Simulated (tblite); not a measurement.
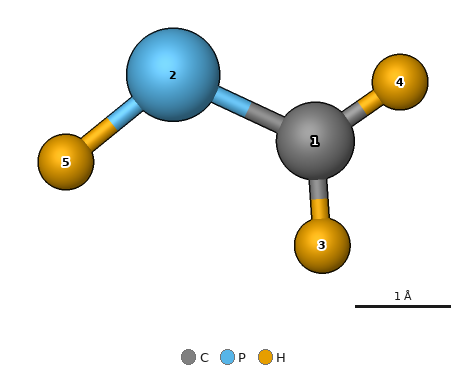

**Figure 1.** The input geometry (ball-and-stick view, seen at a tilt; atoms are numbered from 1 in the order of the input). Bond lengths as drawn: C–H 1.09 to 1.10 Å, C–P 1.65 Å and H–P 1.46 Å.

CH$_{3}$P: geometry relaxation

The run: geometry relaxation of CH$_{3}$P (phosphethene). Method and program: GFN2-xTB geometry optimisation, gas phase (tblite 0.8.0).

### The input
```
{"job": {"kind": "relax", "xc": "GFN2-xTB", "basis": "xTB"}, "charge": 0, "multiplicity": 1}
C     -0.629400     0.021900    -0.205900
P      0.856900    -0.665200     0.020900
H     -0.688200     1.023200    -0.660300
H     -1.529300    -0.512600     0.088000
H      1.998700     0.135600    -0.398300
```

The first line tells a small driver script what to run in tblite; the rest is the geometry in Å.

Command:
```bash
OMP_NUM_THREADS=1 python <driver script> task.json out
```

### Log
```
step      E/eV     max force
  0    -166.45180    1.884
  1    -166.53343    1.061
  2    -166.61769    1.215
  3    -166.69795    0.729
  4    -166.71581    0.471
  5    -166.72735    0.405
  6    -166.73230    0.339
  7    -166.74068    0.353
  8    -166.74830    0.333
  9    -166.75282    0.187
 10    -166.75422    0.155
 11    -166.75542    0.116
 12    -166.75637    0.127
 13    -166.75705    0.077
 14    -166.75724    0.024
 15    -166.75726    0.005
```

### Trajectory as extended XYZ (Å, eV, eV/Å), 16 frames, from step=0 to step=15
```
5
Properties=species:S:1:pos:R:3:forces:R:3 step=0 energy=-166.45180
C    -0.6294    0.0219   -0.2059    0.3560   1.4050  -0.6630
P     0.8569   -0.6652    0.0209    0.8030  -1.5640   0.6770
H    -0.6882    1.0232   -0.6603   -0.4740  -0.5620   0.2950
H    -1.5293   -0.5126    0.0880    0.4030   0.2750  -0.1550
H     1.9987    0.1356   -0.3983   -1.0880   0.4470  -0.1540
5
Properties=species:S:1:pos:R:3:forces:R:3 step=1 energy=-166.53343
C    -0.6243    0.0419   -0.2153    0.9680  -0.2000   0.0330
P     0.8684   -0.6876    0.0306   -0.1470  -0.7300   0.3530
H    -0.6950    1.0152   -0.6561   -0.3870   0.1970  -0.0580
H    -1.5235   -0.5087    0.0857    0.5770   0.4270  -0.2340
H     1.9831    0.1420   -0.4005   -1.0110   0.3070  -0.0940
5
Properties=species:S:1:pos:R:3:forces:R:3 step=2 energy=-166.61769
C    -0.5992    0.0518   -0.2214    0.7140  -0.9110   0.3710
P     0.8733   -0.7198    0.0453   -0.2680  -0.0770   0.0630
H    -0.7084    1.0138   -0.6544   -0.1640   0.4770  -0.2000
H    -1.5066   -0.4964    0.0790    0.6270   0.4410  -0.2420
H     1.9495    0.1534   -0.4042   -0.9100   0.0700   0.0080
5
Properties=species:S:1:pos:R:3:forces:R:3 step=3 energy=-166.69795
C    -0.5574    0.0514   -0.2238    0.2250  -0.6360   0.2750
P     0.8805   -0.7650    0.0663   -0.1610   0.5700  -0.2400
H    -0.7285    1.0189   -0.6549    0.2700   0.1120  -0.0610
H    -1.4713   -0.4715    0.0652    0.3040   0.1580  -0.0940
H     1.8853    0.1690   -0.4084   -0.6380  -0.2030   0.1190
5
Properties=species:S:1:pos:R:3:forces:R:3 step=4 energy=-166.71581
C    -0.5449    0.0467   -0.2224   -0.0470  -0.1940   0.0910
P     0.8821   -0.7693    0.0685    0.0140   0.3870  -0.1690
H    -0.7292    1.0191   -0.6547    0.3810  -0.0630   0.0120
H    -1.4587   -0.4636    0.0607    0.0990  -0.0010  -0.0100
H     1.8593    0.1701   -0.4077   -0.4470  -0.1290   0.0760
5
Properties=species:S:1:pos:R:3:forces:R:3 step=5 energy=-166.72735
C    -0.5387    0.0421   -0.2207   -0.1540   0.1470  -0.0580
P     0.8844   -0.7655    0.0670    0.0690   0.0050   0.0000
H    -0.7213    1.0169   -0.6539    0.3900  -0.1050   0.0290
H    -1.4495   -0.4593    0.0580   -0.1170  -0.1360   0.0640
H     1.8337    0.1686   -0.4060   -0.1880   0.0890  -0.0350
5
Properties=species:S:1:pos:R:3:forces:R:3 step=6 energy=-166.73230
C    -0.5388    0.0412   -0.2203   -0.1240   0.1330  -0.0530
P     0.8853   -0.7628    0.0660    0.0100  -0.1520   0.0730
H    -0.7115    1.0151   -0.6535    0.3360  -0.0460   0.0050
H    -1.4481   -0.4600    0.0581   -0.1570  -0.1350   0.0660
H     1.8217    0.1694   -0.4059   -0.0650   0.2010  -0.0920
5
Properties=species:S:1:pos:R:3:forces:R:3 step=7 energy=-166.74068
C    -0.5408    0.0397   -0.2195   -0.0420  -0.0240   0.0140
P     0.8856   -0.7611    0.0657   -0.0890  -0.2880   0.1380
H    -0.6872    1.0125   -0.6534    0.2020   0.0630  -0.0380
H    -1.4491   -0.4639    0.0595   -0.1560  -0.0600   0.0330
H     1.8001    0.1756   -0.4080    0.0850   0.3090  -0.1470
5
Properties=species:S:1:pos:R:3:forces:R:3 step=8 energy=-166.74830
C    -0.5435    0.0369   -0.2181    0.0310  -0.1570   0.0710
P     0.8844   -0.7640    0.0676   -0.1030  -0.2480   0.1190
H    -0.6582    1.0109   -0.6539    0.0670   0.0850  -0.0420
H    -1.4525   -0.4685    0.0614   -0.1290   0.0450  -0.0150
H     1.7785    0.1875   -0.4127    0.1330   0.2750  -0.1330
5
Properties=species:S:1:pos:R:3:forces:R:3 step=9 energy=-166.75282
C    -0.5453    0.0326   -0.2160    0.0570  -0.1630   0.0720
P     0.8826   -0.7699    0.0709   -0.0210  -0.0870   0.0400
H    -0.6346    1.0103   -0.6547   -0.0220   0.0010   0.0000
H    -1.4573   -0.4709    0.0624   -0.0990   0.1210  -0.0490
H     1.7632    0.2008   -0.4183    0.0860   0.1280  -0.0620
5
Properties=species:S:1:pos:R:3:forces:R:3 step=10 energy=-166.75422
C    -0.5452    0.0298   -0.2147    0.0350  -0.1050   0.0470
P     0.8824   -0.7729    0.0723    0.0420   0.0030  -0.0050
H    -0.6297    1.0096   -0.6546   -0.0270  -0.0580   0.0270
H    -1.4605   -0.4695    0.0619   -0.0810   0.1220  -0.0510
H     1.7615    0.2059   -0.4206    0.0310   0.0380  -0.0180
5
Properties=species:S:1:pos:R:3:forces:R:3 step=11 energy=-166.75542
C    -0.5446    0.0263   -0.2131    0.0030  -0.0250   0.0120
P     0.8836   -0.7752    0.0733    0.0890   0.0640  -0.0350
H    -0.6283    1.0077   -0.6538   -0.0100  -0.1000   0.0450
H    -1.4646   -0.4658    0.0604   -0.0590   0.0920  -0.0380
H     1.7626    0.2099   -0.4225   -0.0230  -0.0310   0.0160
5
Properties=species:S:1:pos:R:3:forces:R:3 step=12 energy=-166.75637
C    -0.5438    0.0225   -0.2113   -0.0190   0.0320  -0.0130
P     0.8860   -0.7762    0.0736    0.0930   0.0760  -0.0410
H    -0.6271    1.0043   -0.6524    0.0060  -0.1000   0.0440
H    -1.4693   -0.4608    0.0584   -0.0340   0.0490  -0.0200
H     1.7628    0.2130   -0.4239   -0.0470  -0.0580   0.0300
5
Properties=species:S:1:pos:R:3:forces:R:3 step=13 energy=-166.75705
C    -0.5431    0.0192   -0.2098   -0.0210   0.0460  -0.0200
P     0.8891   -0.7760    0.0733    0.0550   0.0470  -0.0250
H    -0.6247    1.0001   -0.6506    0.0120  -0.0580   0.0250
H    -1.4738   -0.4559    0.0564   -0.0090   0.0080  -0.0020
H     1.7611    0.2155   -0.4249   -0.0370  -0.0430   0.0230
5
Properties=species:S:1:pos:R:3:forces:R:3 step=14 energy=-166.75724
C    -0.5430    0.0182   -0.2093   -0.0070   0.0210  -0.0100
P     0.8907   -0.7753    0.0729    0.0140   0.0120  -0.0070
H    -0.6226    0.9980   -0.6498    0.0060  -0.0160   0.0060
H    -1.4753   -0.4542    0.0557    0.0000  -0.0050   0.0030
H     1.7589    0.2161   -0.4251   -0.0120  -0.0130   0.0070
5
Properties=species:S:1:pos:R:3:forces:R:3 step=15 energy=-166.75726
C    -0.5431    0.0184   -0.2094   -0.0010   0.0040  -0.0020
P     0.8908   -0.7750    0.0728    0.0010   0.0000  -0.0010
H    -0.6220    0.9978   -0.6497    0.0010  -0.0010   0.0000
H    -1.4751   -0.4543    0.0558    0.0000  -0.0020   0.0020
H     1.7580    0.2160   -0.4250   -0.0010  -0.0010   0.0010
```

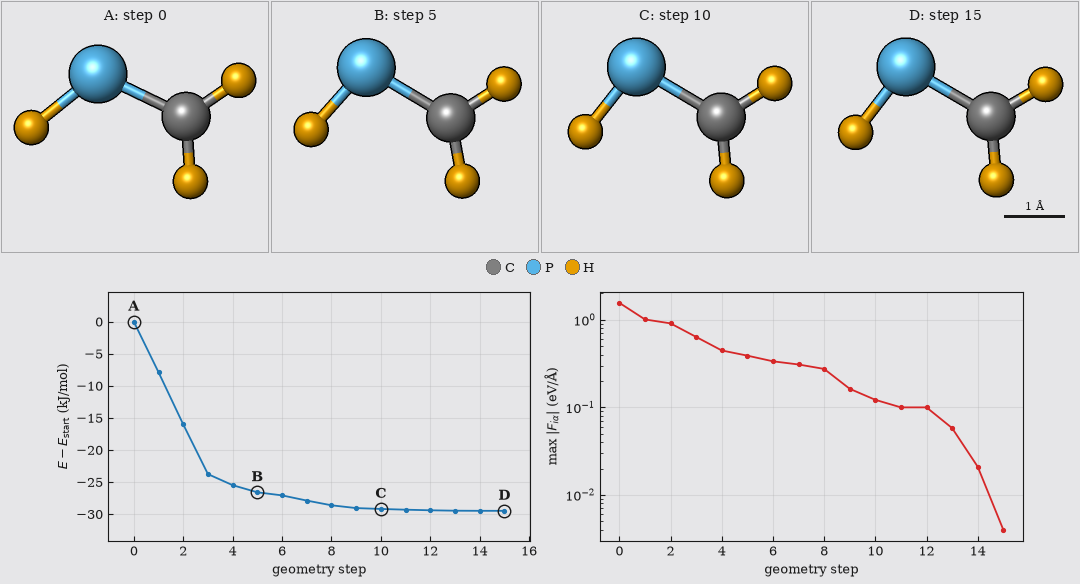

**Figure 2.** Frames of the relaxation (ball-and-stick view, seen on its broad side) above the curves, on which the letters mark them (steps are counted from 0).

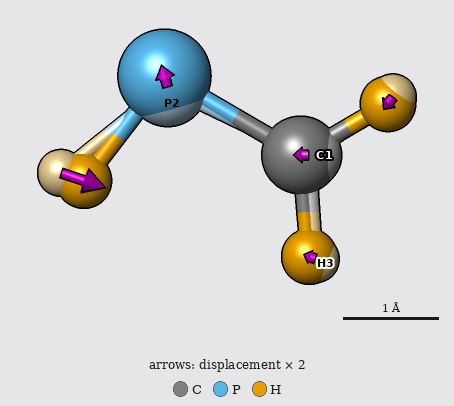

**Figure 3.** Start (faint) and end (solid) with the displacements as pink arrows, magnified 2 times (ball-and-stick view, seen on its broad side). The two geometries are laid on each other by the best rigid fit. H5 moves most after the best rigid fit: 0.25 Å. By element the largest moves are H 0.25 Å, P 0.13 Å, C 0.09 Å. Distances before and after: P2–H5 1.456 → 1.408 Å, C1–H3 1.101 → 1.077 Å, C1–P2 1.653 → 1.663 Å, C1–H4 1.087 → 1.078 Å. Among the angles that change: C1–P2–H5 115.9° → 97.8°, P2–C1–H3 118.9° → 124.5°, H3–C1–H4 121.0° → 115.9°. After 15 geometry steps the energy has fallen by 29.5 kJ/mol. Largest force component: 1.6 eV/Å at the start, 0.004 eV/Å at the end. (Atoms are counted from 1 in the order of the input.)

### Summary

| quantity | value |
| --- | --- |
| outcome | converged |
| total energy | −166.7573 eV |
| hardware | 1 CPU thread, shared host |
| peak memory | 0.18 GiB |

Cost: the GFN2-xTB geometry optimisation behind this (5 atoms in its input) took 0.02 s on one thread of Intel Xeon 6975P-C. The machine was shared, so the time is rough.
